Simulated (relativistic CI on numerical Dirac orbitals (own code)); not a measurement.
```
atom Re  Z=75  charge=3  electrons=72
nucleus A=187  rms_radius_fm=5.3698
hamiltonian dirac-coulomb  breit=on  qed=on  c_scale=1
orbitals kli  potential=per-configuration
slater_scale 0.9
correlation none
mixing on
configurations
  [Xe] 4f14 5d4
  [He] 2s2 2p5 3s2 3p6 3d10 4s2 4p6 4d10 4f14 5s2 5p6 5d5
end
absorption L2,3 T=300 lorentz=5 gauss=1
crystal_field D4h 10Dq=25650 Ds=-860 Dt=110
```

Multiplet model: relativistic Dirac–Coulomb–Breit theory, one configuration a step, Slater integrals scaled by 0.9, 300 K, Voigt broadening (Lorentzian 5 eV, Gaussian 1 eV full widths), computed with a radial Dirac CI code.

The L₂,₃ X-ray absorption spectrum that results:

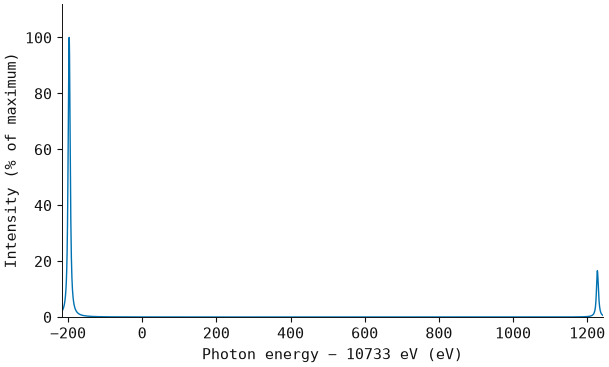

The main maxima lie at 10536.1 eV (100) and 11960.6 eV (17), heights in % of the largest; the centroid is at 10733.0 eV. The lower edge holds 0.86 of the intensity (branching ratio, edges parted at 11252 eV), and the core spin-orbit splitting of the orbitals is 1450 eV. The ground state has S = 1.11.

Known limits: free-ion energies, so absolute edge positions are off by a few eV from solids.
